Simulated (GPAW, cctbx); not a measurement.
# Where the spherical-atom model fails for KZnF₃

KZnF₃ in the cubic space group Pm3̄m, a = 4.100 Å. X-ray intensities were simulated from a density by PBE in GPAW (a 550 eV cutoff and 5 × 5 × 5 k-points), with known thermal motion and noise (60,000 counts for the strongest reflection, and 0.5 % on top), and then refined in cctbx with spherical atoms, as is usual. The goodness of fit tells how far the misfit exceeds the noise, for three ranges of the data; d is the spacing of the reflecting planes.

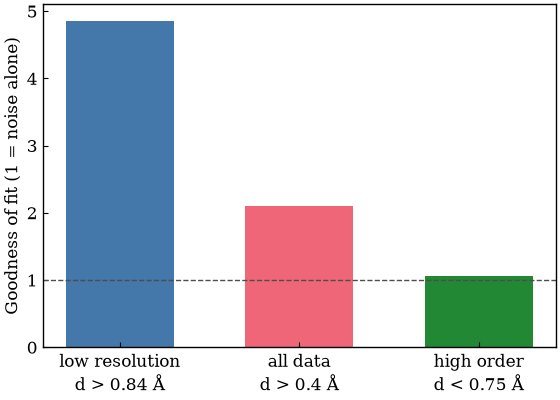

With the low-resolution data alone the goodness of fit is 4.9, with the high-order data 1.1. Electrons moved by bonding scatter mostly to low angles, and spherical atoms can't follow them there. In all three fits the displacement parameters stay within 5 % or three standard uncertainties of the true ones.

```
          data  unique reflections  goodness of fit  R1 (%)
low resolution                  23             4.86    0.48
      all data                 152             2.11    0.41
    high order                 120             1.06    0.33
```

Wall times of the underlying runs (KZnF3), on shared hosts:

| program | run | level | atoms | k-mesh | cutoff | hardware | runs | wall time |
| --- | --- | --- | --- | --- | --- | --- | --- | --- |
| GPAW | SCF and density | PBE | 5 | 5×5×5 | 550 eV | 4 MPI ranks of Arm Neoverse V1 | 1 | 8.7 s |
| cctbx | simulated reflections | – | – | – | – | 1 thread of Arm Neoverse V1 | 1 | 0.29 s |
| cctbx | refinement | – | – | – | – | 1 thread of Arm Neoverse V1 | 3 | 0.35 to 0.39 s each |

Each time is that of one step. Some steps read the files of earlier runs, which need not all be listed here.
